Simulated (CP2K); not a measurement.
**PBE0/TZV2P-MOLOPT-PBE0-GTH (core potential) run of BSiN2H5 (SMILES N[SiH]1BN1)**

What is the energy change on altering one bond length of BSiN2H5 at PBE0/TZV2P-MOLOPT-PBE0-GTH (core potential)? 

The calculation is run with CP2K 2026.2.

### 1 Starting point

BSiN2H5 has 9 atoms, charge 0, and is taken as a singlet. SMILES: `N[SiH]1BN1`. The coordinates come from a PBE0-D4/def2-TZVP relaxation. This is one conformer, not always the lowest.

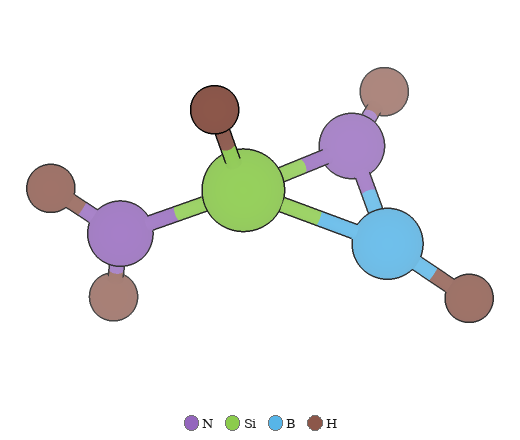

The structure, seen from a chosen angle (nitrogen purple, silicon green, boron blue, hydrogen brown).

### 2 A single-point energy at PBE0/TZV2P-MOLOPT-PBE0-GTH (core potential)

molecule.xyz reads:

```xyz
9

N     -0.637800     1.588100     0.218200
Si     0.258900     0.175500     0.530500
B     -0.233900    -1.625800     0.110200
N      0.650500    -0.971600    -0.738400
H     -0.221300     2.503300     0.212900
H     -1.561800     1.577300    -0.177300
H      1.441200     0.620900     1.305200
H     -0.741300    -2.702400     0.114400
H      1.134000    -1.211600    -1.592900
```

gas.inp reads:

```
&GLOBAL
    PROJECT gas
    RUN_TYPE ENERGY
    PRINT_LEVEL MEDIUM
&END GLOBAL

&FORCE_EVAL
    METHOD Quickstep
    &DFT
        BASIS_SET_FILE_NAME BASIS_MOLOPT_UZH
        BASIS_SET_FILE_NAME BASIS_ADMM_UZH
        POTENTIAL_FILE_NAME POTENTIAL_UZH
        CHARGE 0
        MULTIPLICITY 1
        ! Quickstep
        &QS
            METHOD GPW
            EPS_DEFAULT 1.0E-10
        &END QS
        &MGRID
            CUTOFF 400
            REL_CUTOFF 50
            NGRIDS 4
        &END MGRID
        &POISSON
            PERIODIC NONE
            POISSON_SOLVER MULTIPOLE
        &END POISSON
        &SCF
            SCF_GUESS ATOMIC
            EPS_SCF 1.0E-06
            MAX_SCF 80
            ADDED_MOS 5
            &DIAGONALIZATION
                ALGORITHM STANDARD
            &END DIAGONALIZATION
            &MIXING
                METHOD DIRECT_P_MIXING
                ALPHA 0.4
            &END MIXING
        &END SCF
        &XC
            &XC_FUNCTIONAL
                &PBE
                    SCALE_X 0.75
                    SCALE_C 1.0
                &END PBE
            &END XC_FUNCTIONAL
            ! exact exchange
            &HF
                FRACTION 0.25
                &SCREENING
                    EPS_SCHWARZ 1.0E-09
                    SCREEN_ON_INITIAL_P F
                &END SCREENING
                &INTERACTION_POTENTIAL
                    POTENTIAL_TYPE COULOMB
                &END INTERACTION_POTENTIAL
                &MEMORY
                    MAX_MEMORY 1050
                &END MEMORY
            &END HF
        &END XC
        &AUXILIARY_DENSITY_MATRIX_METHOD
            ADMM_TYPE ADMMS
            EXCH_CORRECTION_FUNC PBEX
        &END AUXILIARY_DENSITY_MATRIX_METHOD
        &PRINT
            &MOMENTS
                PERIODIC F
                REFERENCE COM
                MAX_MOMENT 1
            &END MOMENTS
            &MO ON
                ENERGIES T
                OCCUPATION_NUMBERS T
                NDIGITS 6
                &EACH
                    QS_SCF 0
                &END EACH
                ADD_LAST NUMERIC
            &END MO
            &HIRSHFELD OFF
            &END HIRSHFELD
        &END PRINT
    &END DFT
    &SUBSYS
        ! box in angstrom
        &CELL
            ABC [angstrom] 10 12.2 9.9
            PERIODIC NONE
        &END CELL
        &TOPOLOGY
            COORD_FILE_NAME molecule.xyz
            COORD_FILE_FORMAT XYZ
            &CENTER_COORDINATES
            &END CENTER_COORDINATES
        &END TOPOLOGY
        &KIND N
            BASIS_SET ORB TZV2P-MOLOPT-PBE0-GTH-q5
            BASIS_SET AUX_FIT admm-tzp-q5
            POTENTIAL GTH-PBE0-q5
        &END KIND
        &KIND Si
            BASIS_SET ORB TZV2P-MOLOPT-PBE0-GTH-q4
            BASIS_SET AUX_FIT admm-tzp-q4
            POTENTIAL GTH-PBE0-q4
        &END KIND
        &KIND B
            BASIS_SET ORB TZV2P-MOLOPT-PBE0-GTH-q3
            BASIS_SET AUX_FIT admm-tzp-q3
            POTENTIAL GTH-PBE0-q3
        &END KIND
        &KIND H
            BASIS_SET ORB TZV2P-MOLOPT-PBE0-GTH-q1
            BASIS_SET AUX_FIT admm-tzp-q1
            POTENTIAL GTH-PBE0-q1
        &END KIND
    &END SUBSYS
&END FORCE_EVAL
```

Command:

```bash
$ OMP_NUM_THREADS=1 cp2k.psmp gas.inp > gas.out
```

Output (excerpt; [...] marks lines left out):

```text
CP2K| version string:                                       CP2K version 2026.2
[...]
 GLOBAL| Method name                                                        CP2K
[...]
 GLOBAL| Run type                                                         ENERGY
[...]
 DFT| Spin restricted Kohn-Sham (RKS) calculation                            RKS
 DFT| Multiplicity                                                             1
[...]
 DFT| Charge                                                                   0
[...]
 FUNCTIONAL| PBE:
 QS| Method:                                                                 GPW
[...]
 QS| Density cutoff [a.u.]:                                                200.0
[...]
 QS| Relative density cutoff [a.u.]:                                        25.0
[...]
                             - Atoms:                                          9
[...]
                             - Spherical basis functions:                    186
[...]
 Number of electrons:                                                         22
[...]
     1 P_Mix/Diag. 0.40E+00    5.3     1.51217964       -27.6081456081 -2.76E+01
[...]
    15 DIIS/Diag.  0.69E-06    3.2     0.00000050       -29.6177956660 -1.28E-11
  *** SCF run converged in    15 steps ***
[...]
  Overlap energy of the core charge distribution:               0.00000160710242
  Self energy of the core charge distribution:                -73.14066082737892
  Core Hamiltonian energy:                                     21.45572192151625
  Hartree energy:                                              31.22865556046073
  Exchange-correlation energy:                                 -7.05694484372463
  Hartree-Fock Exchange energy:                                -2.10456908399839
  Total energy:                                               -29.61779566602255
[...]
                     Mulliken Population Analysis
 #  Atom  Element  Kind  Atomic population                           Net charge
       1     N        1          5.358303                             -0.358303
       2     Si       2          3.466263                              0.533737
       3     B        3          3.089697                             -0.089697
       4     N        1          5.262172                             -0.262172
       5     H        4          0.905165                              0.094835
       6     H        4          0.904039                              0.095961
       7     H        4          1.071864                             -0.071864
       8     H        4          1.037251                             -0.037251
       9     H        4          0.905247                              0.094753
 # Total charge                             22.000000                 -0.000000
[...]
  Dipole moment [Debye]
    X=  0.1605938E+00 Y=  0.1377439E+01 Z= -0.1483992E+01  Total=      2.0310981
 ENERGY| Total FORCE_EVAL ( QS ) energy [hartree]            -29.617795666022552
[...]
```

Wall time 55 s (1 thread of Arm Neoverse V1, shared host); peak memory 1.1 GiB.

### 3 The distorted shape

mol.inp reads:

```
&GLOBAL
 PROJECT_NAME mol
 RUN_TYPE ENERGY
 PRINT_LEVEL MEDIUM
&END GLOBAL

&FORCE_EVAL
 METHOD QUICKSTEP
 &DFT
  BASIS_SET_FILE_NAME BASIS_MOLOPT_UZH
  BASIS_SET_FILE_NAME BASIS_ADMM_UZH
  POTENTIAL_FILE_NAME POTENTIAL_UZH
  CHARGE 0
  MULTIPLICITY 1
  # Quickstep
  &QS
   METHOD GPW
   EPS_DEFAULT 1.0E-10
  &END QS
  &MGRID
   CUTOFF 400
   REL_CUTOFF 50
   NGRIDS 4
  &END MGRID
  # isolated system
  &POISSON
   PERIODIC NONE
   POISSON_SOLVER MULTIPOLE
  &END POISSON
  # SCF settings
  &SCF
   SCF_GUESS ATOMIC
   EPS_SCF 1.0E-06
   MAX_SCF 40
   &OT ON
    MINIMIZER DIIS
    PRECONDITIONER FULL_SINGLE_INVERSE
   &END OT
   &OUTER_SCF
    EPS_SCF 1.0E-06
    MAX_SCF 10
   &END OUTER_SCF
  &END SCF
  &XC
   &XC_FUNCTIONAL
    &PBE
     SCALE_X 0.75
     SCALE_C 1.0
    &END PBE
   &END XC_FUNCTIONAL
   &HF
    FRACTION 0.25
    &SCREENING
     EPS_SCHWARZ 1.0E-09
     SCREEN_ON_INITIAL_P F
    &END SCREENING
    &INTERACTION_POTENTIAL
     POTENTIAL_TYPE COULOMB
    &END INTERACTION_POTENTIAL
    &MEMORY
     MAX_MEMORY 1050
    &END MEMORY
   &END HF
  &END XC
  &AUXILIARY_DENSITY_MATRIX_METHOD
   ADMM_TYPE ADMMS
   EXCH_CORRECTION_FUNC PBEX
  &END AUXILIARY_DENSITY_MATRIX_METHOD
  &PRINT
   &MOMENTS
    PERIODIC F
    REFERENCE COM
    MAX_MOMENT 1
   &END MOMENTS
   &MO_CUBES
    NLUMO 5
    NHOMO -1
    WRITE_CUBE F
   &END MO_CUBES
   &HIRSHFELD OFF
   &END HIRSHFELD
  &END PRINT
 &END DFT
 # structure
 &SUBSYS
  &CELL
   ABC [angstrom] 10.5 12.9 9.9
   PERIODIC NONE
  &END CELL
  &COORD
   N     -1.086148     2.294396     0.062051
   Si     0.258900     0.175500     0.530500
   B     -0.233900    -1.625800     0.110200
   N      0.650500    -0.971600    -0.738400
   H     -0.669648     3.209596     0.056751
   H     -2.010148     2.283596    -0.333449
   H      1.441200     0.620900     1.305200
   H     -0.741300    -2.702400     0.114400
   H      1.134000    -1.211600    -1.592900
  &END COORD
  &TOPOLOGY
   &CENTER_COORDINATES
   &END CENTER_COORDINATES
  &END TOPOLOGY
  &KIND N
   BASIS_SET ORB TZV2P-MOLOPT-PBE0-GTH-q5
   BASIS_SET AUX_FIT admm-tzp-q5
   POTENTIAL GTH-PBE0-q5
  &END KIND
  &KIND Si
   BASIS_SET ORB TZV2P-MOLOPT-PBE0-GTH-q4
   BASIS_SET AUX_FIT admm-tzp-q4
   POTENTIAL GTH-PBE0-q4
  &END KIND
  &KIND B
   BASIS_SET ORB TZV2P-MOLOPT-PBE0-GTH-q3
   BASIS_SET AUX_FIT admm-tzp-q3
   POTENTIAL GTH-PBE0-q3
  &END KIND
  &KIND H
   BASIS_SET ORB TZV2P-MOLOPT-PBE0-GTH-q1
   BASIS_SET AUX_FIT admm-tzp-q1
   POTENTIAL GTH-PBE0-q1
  &END KIND
 &END SUBSYS
&END FORCE_EVAL
```

Command:

```bash
$ OMP_NUM_THREADS=1 cp2k.psmp -i mol.inp -o mol.out
```

Output (excerpt; [...] marks lines left out):

```text
CP2K| version string:                                       CP2K version 2026.2
[...]
 GLOBAL| Method name                                                        CP2K
[...]
 GLOBAL| Run type                                                         ENERGY
[...]
 DFT| Spin restricted Kohn-Sham (RKS) calculation                            RKS
 DFT| Multiplicity                                                             1
[...]
 DFT| Charge                                                                   0
[...]
 FUNCTIONAL| PBE:
 QS| Method:                                                                 GPW
[...]
 QS| Density cutoff [a.u.]:                                                200.0
[...]
 QS| Relative density cutoff [a.u.]:                                        25.0
[...]
                             - Atoms:                                          9
[...]
                             - Spherical basis functions:                    186
[...]
 Number of electrons:                                                         22
[...]
     1 OT DIIS     0.80E-01    5.3     0.11442164       -27.5897816019 -2.76E+01
[...]
    33 OT DIIS     0.80E-01    3.6     0.00000088       -29.4947948797 -3.98E-10
  *** SCF run converged in    33 steps ***
[...]
  Overlap energy of the core charge distribution:               0.00000159976387
  Self energy of the core charge distribution:                -73.14066082737892
  Core Hamiltonian energy:                                     21.00378698161407
  Hartree energy:                                              31.61935511434936
  Exchange-correlation energy:                                 -6.92368234738050
  Hartree-Fock Exchange energy:                                -2.05359540063867
  Total energy:                                               -29.49479487967079
[...]
  Dipole moment [Debye]
    X=  0.2017350E+01 Y= -0.2142787E+01 Z= -0.1068649E+01  Total=      3.1310139
[...]
 HOMO - LUMO gap [eV] :    3.713943
 ENERGY| Total FORCE_EVAL ( QS ) energy [hartree]            -29.494794879670792
[...]
```

Run time: 2 min. Hardware: 1 thread of Arm Neoverse V1, shared host; peak memory 1.2 GiB.

### 4 Results

At PBE0/TZV2P-MOLOPT-PBE0-GTH (core potential):

| quantity | value |
| --- | --- |
| first shape: total energy | -29.61780 Eh |
| first shape: dipole moment | 2.03 D |
| first shape: HOMO energy | -6.61 eV |
| first shape: LUMO energy | -0.25 eV |
| first shape: HOMO–LUMO gap | 6.36 eV |
| distorted shape: total energy | -29.49479 Eh |
| distorted shape: dipole moment | 3.13 D |
| distorted shape: HOMO energy | -5.57 eV |
| distorted shape: LUMO energy | -1.85 eV |
| distorted shape: HOMO–LUMO gap | 3.71 eV |
| energy change with the N1–Si2 bond stretched from 1.702 to 2.553 Å | 3.347 eV |

In words: With the N1–Si2 bond stretched from 1.702 to 2.553 Å the energy rises by 3.35 eV (323 kJ/mol).
